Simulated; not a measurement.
# Nudged elastic band of SiN2H6O

System: SiN2H6O.
Method: RKS revPBE-D4/6-31G*.

It belongs to a series of runs on one base structure; here: band between the two ends.

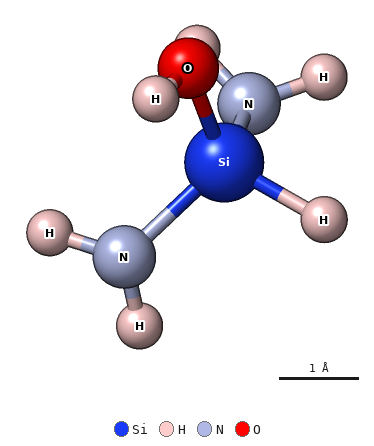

Figure 1. The input geometry (ball-and-stick view, seen at a tilt).

**Input**
```yaml
crystal:
  periodic: [false, false, false]
  atoms:
    - { symbol: Si, position_ang: [0.082047, -0.137431, 0.27818] }
    - { symbol: H, position_ang: [-0.190863, -0.353257, 1.738721] }
    - { symbol: "N", position_ang: [1.81733, -0.223117, 0.134781] }
    - { symbol: H, position_ang: [2.348355, 0.163511, 0.918205] }
    - { symbol: H, position_ang: [2.240839, 0.087172, -0.742661] }
    - { symbol: O, position_ang: [-0.438955, 1.344274, -0.338133] }
    - { symbol: H, position_ang: [-1.403638, 1.338723, -0.499591] }
    - { symbol: "N", position_ang: [-0.850918, -1.349721, -0.567586] }
    - { symbol: H, position_ang: [-0.771169, -2.302826, -0.204475] }
    - { symbol: H, position_ang: [-0.767527, -1.377228, -1.586842] }
basis:
  gaussian: { orbitals: "6-31G*" }
hamiltonian:
  xc: revpbe
  dispersion: d4
neb:
  order_check: false
  images: 7
  f_tol: 0.05
  max_iterations: 60
  spring: { min: 2.0, max: 10.0 }
  final_atoms:
    - { symbol: Si, position_ang: [-1.09911229, -0.21978892, 0.33939415] }
    - { symbol: H, position_ang: [1.63835297, 0.25921843, 1.64047574] }
    - { symbol: "N", position_ang: [2.06770903, 0.08608117, 0.72303164] }
    - { symbol: H, position_ang: [1.77168477, -0.85774039, 0.44588361] }
    - { symbol: H, position_ang: [1.59864497, 0.71725274, 0.06180177] }
    - { symbol: O, position_ang: [-0.77264592, 0.98125687, -0.84418766] }
    - { symbol: H, position_ang: [-0.93791905, 1.87409487, -0.48306087] }
    - { symbol: "N", position_ang: [-0.77542663, -1.58593354, -0.69008987] }
    - { symbol: H, position_ang: [-0.9106718, -2.54935035, -0.38551894] }
    - { symbol: H, position_ang: [-0.51511506, -1.51499087, -1.67713057] }
  initial_path:
    images:
      - { positions_ang: [[0.082047, -0.137431, 0.27818], [-0.190863, -0.353257, 1.738721], [1.81733, -0.223117, 0.134781], [2.348355, 0.163511, 0.918205], [2.240839, 0.087172, -0.742661], [-0.438955, 1.344274, -0.338133], [-1.403638, 1.338723, -0.499591], [-0.850918, -1.349721, -0.567586], [-0.771169, -2.302826, -0.204475], [-0.767527, -1.377228, -1.586842]] }
      - { positions_ang: [[0.06081645, -0.10497942, 0.21262606], [0.06264486, -0.28408008, 1.66757814], [1.85095638, -0.17050417, 0.23246331], [2.37626483, -0.10573674, 0.76194323], [2.2910435, 0.29518923, -0.4565799], [-0.53234567, 1.35376462, -0.36982095], [-1.49486064, 1.29218029, -0.54868531], [-0.84953062, -1.37917985, -0.59244596], [-0.92092587, -2.2586459, -0.15914464], [-0.77856222, -1.44790797, -1.61733499]] }
      - { positions_ang: [[0.0395859, -0.07252785, 0.14707213], [0.31615272, -0.21490316, 1.59643527], [1.88458276, -0.11789134, 0.33014562], [2.40417467, -0.37498449, 0.60568147], [2.341248, 0.50320646, -0.17049879], [-0.62573634, 1.36325524, -0.4015089], [-1.58608328, 1.24563758, -0.59777962], [-0.84814325, -1.40863871, -0.61730592], [-1.07068274, -2.21446579, -0.11381427], [-0.78959744, -1.51858794, -1.64782799]] }
      - { positions_ang: [[0.01835536, -0.04007627, 0.08151819], [0.56966058, -0.14572623, 1.52529241], [1.91820915, -0.0652785, 0.42782793], [2.4320845, -0.64423223, 0.4494197], [2.39145249, 0.71122368, 0.11558231], [-0.71912702, 1.37274585, -0.43319685], [-1.67730592, 1.19909487, -0.64687393], [-0.84675587, -1.43809756, -0.64216588], [-1.2204396, -2.17028569, -0.06848391], [-0.80063266, -1.58926791, -1.67832098]] }
      - { positions_ang: [[-0.00287519, -0.0076247, 0.01596426], [0.82316844, -0.07654931, 1.45414954], [1.95183553, -0.01266567, 0.52551024], [2.45999433, -0.91347998, 0.29315794], [2.44165699, 0.91924091, 0.40166342], [-0.81251769, 1.38223647, -0.4648848], [-1.76852856, 1.15255216, -0.69596824], [-0.8453685, -1.46755642, -0.66702584], [-1.37019647, -2.12610559, -0.02315354], [-0.81166789, -1.65994787, -1.70881398]] }
      - { positions_ang: [[-0.27693447, -0.06066576, 0.09682173], [1.02696457, 0.00739262, 1.50073109], [1.9808039, 0.01202104, 0.57489059], [2.28791694, -0.89954508, 0.33133936], [2.23090399, 0.86874387, 0.316698], [-0.80254975, 1.28199157, -0.55971051], [-1.56087619, 1.33293784, -0.6427414], [-0.82788303, -1.4971507, -0.67279184], [-1.2553153, -2.23191678, -0.11374489], [-0.73752968, -1.62370862, -1.70089313]] }
      - { positions_ang: [[-0.55099374, -0.11370681, 0.1776792], [1.2307607, 0.09133456, 1.54731264], [2.00977228, 0.03670775, 0.62427094], [2.11583955, -0.88561019, 0.36952078], [2.02015098, 0.81824682, 0.23173259], [-0.7925818, 1.18174667, -0.65453623], [-1.35322381, 1.51332352, -0.58951456], [-0.81039756, -1.52674498, -0.67855785], [-1.14043413, -2.33772797, -0.20433624], [-0.66339147, -1.58746937, -1.69297228]] }
      - { positions_ang: [[-0.82505301, -0.16674787, 0.25853668], [1.43455684, 0.1752765, 1.59389419], [2.03874066, 0.06139446, 0.67365129], [1.94376216, -0.87167529, 0.40770219], [1.80939798, 0.76774978, 0.14676718], [-0.78261386, 1.08150177, -0.74936194], [-1.14557143, 1.69370919, -0.53628771], [-0.7929121, -1.55633926, -0.68432386], [-1.02555297, -2.44353916, -0.29492759], [-0.58925326, -1.55123012, -1.68505142]] }
      - { positions_ang: [[-1.09911229, -0.21978892, 0.33939415], [1.63835297, 0.25921843, 1.64047574], [2.06770903, 0.08608117, 0.72303164], [1.77168477, -0.85774039, 0.44588361], [1.59864497, 0.71725274, 0.06180177], [-0.77264592, 0.98125687, -0.84418766], [-0.93791905, 1.87409487, -0.48306087], [-0.77542663, -1.58593354, -0.69008987], [-0.9106718, -2.54935035, -0.38551894], [-0.51511506, -1.51499087, -1.67713057]] }
```

Hardware: 1 thread of Arm Neoverse V2, 24 GiB of memory available, shared host.

Launch command:
```bash
dft run input.yaml --threads 1 --pin off --max-ram 2048MiB --backend cpu --events-out ev --progress --plain --runs-dir out
```

**Output**
```
Engine: dft, aarch64-unknown-linux-gnu
Functional definition: revPBE
  parameter kappa = 1.245
  parameter beta = 0.06672455060314922
  exchange = pbe_x(kappa = kappa, mu = beta*pi^2/3)
  correlation = pbe_c(beta = beta)
973 factors; their error is unknown
mean field evaluation 1: about -12984.7073 eV, gradient 9.3e1 eV
mean field evaluation 2: about -12946.7254 eV, gradient 1.6e2 eV
mean field evaluation 4: about -13000.6573 eV, gradient 1.0e1 eV
mean field evaluation 8: about -13000.8668 eV, gradient 2.2e-1 eV
mean field evaluation 16: about -13000.8089 eV, gradient 3.3e-5 eV
mean field -13000.80885176 eV, -477.7709130373 hartree, gradient 3.3e-5 eV, S^2 0.000000; 0 other end points of the search recorded, 0 dependent functions left out
the calculation of the forces begins
reference -13000.80889085 eV, -477.7709144739 hartree; 21, 21 occupied and 55, 55 virtual orbitals, 973 factors
973 factors; their error is unknown
mean field evaluation 32: about -12999.3747 eV, gradient 2.5e-3 eV
mean field -12999.37474611 eV, -477.7182106268 hartree, gradient 2.2e-5 eV, S^2 0.000000; 0 other end points of the search recorded, 0 dependent functions left out
[... from here on the field's lines of each further geometry are left out, up to the last ...]
NEB iter   1: max|band force component| = 5.512e1 eV/Å  barrier→ = 10.2474 eV  barrier← = 8.7559 eV  Δτ_max = 0.2000 Å  (248 SCF iters)
NEB iter   2: max|band force component| = 6.210e0 eV/Å  barrier→ = 3.3264 eV  barrier← = 1.8349 eV  Δτ_max = 0.2000 Å  (248 SCF iters)
NEB iter   3: max|band force component| = 4.050e0 eV/Å  barrier→ = 2.7834 eV  barrier← = 1.2918 eV  Δτ_max = 0.2000 Å  (226 SCF iters)
NEB iter   4: max|band force component| = 1.963e0 eV/Å  barrier→ = 2.9045 eV  barrier← = 1.4130 eV  Δτ_max = 0.1009 Å  (240 SCF iters)
NEB iter   5: max|band force component| = 1.023e0 eV/Å  barrier→ = 2.8625 eV  barrier← = 1.3709 eV  Δτ_max = 0.1005 Å  (208 SCF iters)
NEB iter   6: max|band force component| = 9.446e-1 eV/Å  barrier→ = 2.8251 eV  barrier← = 1.3335 eV  Δτ_max = 0.1002 Å  (205 SCF iters)
NEB iter   7: max|band force component| = 1.352e0 eV/Å  barrier→ = 2.8183 eV  barrier← = 1.3268 eV  Δτ_max = 0.0504 Å  (206 SCF iters)
NEB iter   8: max|band force component| = 5.633e-1 eV/Å  barrier→ = 2.8067 eV  barrier← = 1.3152 eV  Δτ_max = 0.0997 Å  (205 SCF iters)
NEB iter   9: max|band force component| = 3.940e-1 eV/Å  barrier→ = 2.7941 eV  barrier← = 1.3026 eV  CI = image 4  Δτ_max = 0.0462 Å  (208 SCF iters)
NEB iter  10: max|band force component| = 3.399e-1 eV/Å  barrier→ = 2.7897 eV  barrier← = 1.2981 eV  CI = image 4  Δτ_max = 0.0805 Å  (214 SCF iters)
NEB iter  11: max|band force component| = 9.611e-2 eV/Å  barrier→ = 2.7844 eV  barrier← = 1.2928 eV  CI = image 4  Δτ_max = 0.0586 Å  (207 SCF iters)
NEB iter  12: max|band force component| = 8.311e-2 eV/Å  barrier→ = 2.7828 eV  barrier← = 1.2912 eV  CI = image 4  Δτ_max = 0.0346 Å  (212 SCF iters)
the calculation of the forces begins
reference -12999.16663009 eV, -477.7105625043 hartree; 21, 21 occupied and 55, 55 virtual orbitals, 973 factors
973 factors; their error is unknown
mean field evaluation 896: about -12922.8584 eV, gradient 1.8e2 eV
mean field -12998.01321231 eV, -477.6681751826 hartree, gradient 3.0e-5 eV, S^2 0.000000; 1 other end points of the search recorded, 0 dependent functions left out
the calculation of the forces begins
reference -12998.01325066 eV, -477.6681765919 hartree; 21, 21 occupied and 55, 55 virtual orbitals, 973 factors
NEB iter  13: max|band force component| = 4.779e-2 eV/Å  barrier→ = 2.7822 eV  barrier← = 1.2906 eV  CI = image 4  Δτ_max = 0.0000 Å  (416 SCF iters)
```

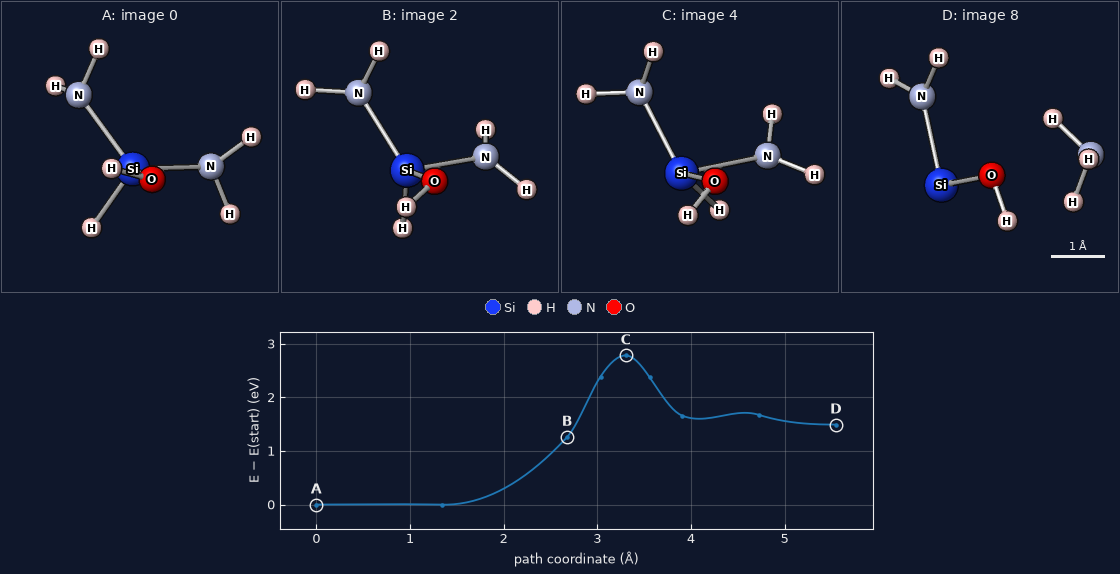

Figure 2. Images of the last band (counted from 0; ball-and-stick, seen at a tilt) above the energy along the path; the line is a cubic interpolation that uses the forces. The highest image is number 4, 2.782 eV above the start and 1.291 eV above the end (the climbing image); the end lies 1.492 eV above the start. The path is 5.55 Å long. The band converged in 13 iterations.

```
Total energy: -12998.58894549 eV, -477.6893329866 hartree
Atom 0 at    -0.307108    -0.106211     0.315973 Å, force    -0.007971     0.025385    -0.005920 eV/Å
Atom 1 at     0.819530    -0.050865     1.532856 Å, force    -0.002323    -0.005206    -0.009117 eV/Å
Atom 2 at     1.595645    -0.018560     0.318648 Å, force    -0.007799    -0.028209     0.006337 eV/Å
Atom 3 at     2.159932    -0.853170     0.130613 Å, force     0.013732     0.004192    -0.002648 eV/Å
Atom 4 at     2.104096     0.861055     0.184847 Å, force    -0.007847     0.003265    -0.001223 eV/Å
Atom 5 at    -0.595740     1.225568    -0.719362 Å, force    -0.024923    -0.003165     0.008150 eV/Å
Atom 6 at    -1.424194     1.680547    -0.466682 Å, force     0.026783    -0.016897    -0.002530 eV/Å
Atom 7 at    -0.511554    -1.668260    -0.477166 Å, force     0.008449     0.033392     0.014764 eV/Å
Atom 8 at    -1.329621    -2.208960    -0.187237 Å, force     0.005078    -0.004185    -0.006963 eV/Å
Atom 9 at    -0.445485    -1.671044    -1.501891 Å, force    -0.003178    -0.008573    -0.000850 eV/Å
Dipole moment:     0.079041    -0.041626    -0.140315 e Å
this run last wrote the band of iteration 13 to [file]
```

**The last band as extended XYZ (Å, eV, eV/Å)**
```
10
Properties=species:S:1:pos:R:3:forces:R:3 image=0 energy=-13001.37108
Si    0.0820   -0.1374    0.2782    0.0164   0.0072   0.0055
H    -0.1909   -0.3533    1.7387    0.0019   0.0065   0.0031
N     1.8173   -0.2231    0.1348    0.0007  -0.0224   0.0099
H     2.3484    0.1635    0.9182   -0.0014   0.0051   0.0049
H     2.2408    0.0872   -0.7427   -0.0006   0.0024  -0.0088
O    -0.4390    1.3443   -0.3381   -0.0237  -0.0096  -0.0051
H    -1.4036    1.3387   -0.4996    0.0004   0.0138   0.0072
N    -0.8509   -1.3497   -0.5676    0.0198  -0.0037  -0.0199
H    -0.7712   -2.3028   -0.2045   -0.0065   0.0038   0.0058
H    -0.7675   -1.3772   -1.5868   -0.0070  -0.0031  -0.0026
10
Properties=species:S:1:pos:R:3:forces:R:3 image=1 energy=-13001.37342
Si    0.0874   -0.1207    0.2653   -0.0042  -0.0004  -0.0028
H    -0.2272   -0.3771    1.7179    0.0226   0.0156   0.0009
N     1.7951   -0.0806   -0.0781   -0.0168   0.0079   0.0068
H     2.4378   -0.5269    0.5772   -0.0071  -0.0149  -0.0186
H     2.1663    0.8217   -0.3795    0.0039   0.0017   0.0262
O    -0.4365    1.3841   -0.2811   -0.0030  -0.0055  -0.0171
H    -1.3347    1.3022   -0.6567   -0.0058   0.0109   0.0048
N    -0.8092   -1.3667   -0.5625    0.0156  -0.0135   0.0063
H    -1.1486   -2.1512   -0.0052   -0.0069  -0.0020  -0.0065
H    -0.4651   -1.6946   -1.4666    0.0018   0.0002   0.0001
10
Properties=species:S:1:pos:R:3:forces:R:3 image=2 energy=-13000.10828
Si   -0.0544   -0.1132    0.2532    1.2534  -0.0091  -0.3266
H     0.3638   -0.0578    1.7051   -2.1762  -0.0485   0.7077
N     1.6623   -0.0060    0.0566    0.4405  -0.0040  -1.6009
H     2.2210   -0.8429    0.1557    0.3212  -0.0004   0.0089
H     2.1422    0.8729    0.2111    0.2560  -0.0358   0.0085
O    -0.5887    1.2220   -0.6525    0.0365  -0.0297   0.4849
H    -1.4510    1.6402   -0.4750   -0.0863  -0.1832   0.1577
N    -0.4994   -1.6614   -0.4529   -0.0148   0.1350   0.2184
H    -1.3243   -2.2028   -0.1932   -0.0364   0.1213   0.1441
H    -0.4060   -1.6609   -1.4775    0.0060   0.0544   0.1974
10
Properties=species:S:1:pos:R:3:forces:R:3 image=3 energy=-12998.98377
Si   -0.1888   -0.1109    0.2927    1.1767   0.0151  -0.2240
H     0.6263   -0.0615    1.6224   -1.7753  -0.0363   0.8250
N     1.6206   -0.0162    0.2184    0.2815  -0.0239  -1.0956
H     2.1861   -0.8532    0.1257    0.2694  -0.0315  -0.1664
H     2.1215    0.8669    0.1923    0.2111   0.0296  -0.1118
O    -0.5946    1.2268   -0.6863   -0.0241  -0.0263   0.3334
H    -1.4354    1.6711   -0.4625   -0.0569  -0.0826   0.0559
N    -0.5093   -1.6658   -0.4726   -0.0313   0.0667   0.1780
H    -1.3297   -2.2091   -0.2008   -0.0502   0.0269   0.0617
H    -0.4312   -1.6580   -1.4986   -0.0009   0.0622   0.1438
10
Properties=species:S:1:pos:R:3:forces:R:3 image=4 energy=-12998.58891
Si   -0.3071   -0.1062    0.3160   -0.0080   0.0254  -0.0059
H     0.8195   -0.0509    1.5329   -0.0023  -0.0052  -0.0091
N     1.5956   -0.0186    0.3186   -0.0078  -0.0282   0.0063
H     2.1599   -0.8532    0.1306    0.0137   0.0042  -0.0026
H     2.1041    0.8611    0.1848   -0.0078   0.0033  -0.0012
O    -0.5957    1.2256   -0.7194   -0.0249  -0.0032   0.0081
H    -1.4242    1.6805   -0.4667    0.0268  -0.0169  -0.0025
N    -0.5116   -1.6683   -0.4772    0.0084   0.0334   0.0148
H    -1.3296   -2.2090   -0.1872    0.0051  -0.0042  -0.0070
H    -0.4455   -1.6710   -1.5019   -0.0032  -0.0086  -0.0008
10
Properties=species:S:1:pos:R:3:forces:R:3 image=5 energy=-12998.99830
Si   -0.4222   -0.1083    0.3276   -1.2089   0.0301   0.1339
H     0.9914   -0.0549    1.4469    1.9024   0.0376  -0.9647
N     1.5616   -0.0181    0.4124   -0.3443  -0.0262   0.9268
H     2.1305   -0.8453    0.1647   -0.3009   0.0516   0.2999
H     2.0744    0.8585    0.2239   -0.2774  -0.0546   0.2422
O    -0.5962    1.2267   -0.7392    0.0174  -0.0156  -0.2753
H    -1.4180    1.6836   -0.4669    0.0854   0.0466  -0.0369
N    -0.5023   -1.6674   -0.5022    0.0548   0.0330  -0.1354
H    -1.3189   -2.2134   -0.2116    0.0648  -0.0188  -0.0632
H    -0.4348   -1.6713   -1.5250    0.0068  -0.0837  -0.1272
10
Properties=species:S:1:pos:R:3:forces:R:3 image=6 energy=-12999.71047
Si   -0.5684   -0.1107    0.3409   -0.5641   0.0081   0.0821
H     1.2625   -0.0584    1.4777    1.0174   0.0121   0.0878
N     1.5164   -0.0137    0.4746   -0.1405  -0.0084   0.2105
H     2.0717   -0.8363    0.1973   -0.2101   0.0209   0.0798
H     2.0234    0.8568    0.2614   -0.1783  -0.0143   0.0646
O    -0.6139    1.2084   -0.7783   -0.0482  -0.0929  -0.1740
H    -1.4018    1.7145   -0.4941    0.0773   0.1257  -0.1031
N    -0.5042   -1.6602   -0.5344   -0.0293   0.0676  -0.0654
H    -1.3037   -2.2382   -0.2580    0.0595  -0.0925  -0.1022
H    -0.4164   -1.6721   -1.5564    0.0163  -0.0263  -0.0802
10
Properties=species:S:1:pos:R:3:forces:R:3 image=7 energy=-12999.69891
Si   -0.8769   -0.1327    0.3596   -0.2674  -0.0082   0.0137
H     1.3191   -0.0431    1.5159    0.0608   0.0219   0.0361
N     1.9823    0.0064    0.7376    0.4150   0.0194   0.2039
H     1.8721   -0.8146    0.1409   -0.1702   0.0045  -0.0451
H     1.8332    0.8593    0.1970   -0.1747  -0.0107  -0.0722
O    -0.7066    1.0712   -0.8519   -0.0913  -0.1077  -0.0510
H    -1.1908    1.8620   -0.5394    0.2011   0.1050  -0.0167
N    -0.6203   -1.5827   -0.5842   -0.0967   0.0758  -0.0466
H    -1.0927   -2.4233   -0.2520    0.1754  -0.1560   0.0152
H    -0.4538   -1.6123   -1.5929   -0.0519   0.0560  -0.0373
10
Properties=species:S:1:pos:R:3:forces:R:3 image=8 energy=-12999.87955
Si   -1.0991   -0.2198    0.3394    0.0036  -0.0160  -0.0138
H     1.6384    0.2592    1.6405   -0.0013  -0.0005  -0.0025
N     2.0677    0.0861    0.7230   -0.0080   0.0032  -0.0099
H     1.7717   -0.8577    0.4459    0.0041  -0.0007   0.0042
H     1.5986    0.7173    0.0618    0.0061  -0.0012   0.0068
O    -0.7726    0.9813   -0.8442   -0.0005  -0.0021   0.0012
H    -0.9379    1.8741   -0.4831    0.0005  -0.0017   0.0012
N    -0.7754   -1.5859   -0.6901   -0.0019   0.0058   0.0025
H    -0.9107   -2.5494   -0.3855   -0.0025   0.0083   0.0034
H    -0.5151   -1.5150   -1.6771   -0.0002   0.0047   0.0069
```

**Key numbers**

| quantity | value |
| --- | --- |
| outcome | converged |
| highest image above the start | 2.782 eV |
| highest image above the end | 1.291 eV |
| wall time | 3.2 min |
| peak memory | 0.12 GiB |

**Notes**

Whether the highest image is a saddle point, and of what order, was not checked.
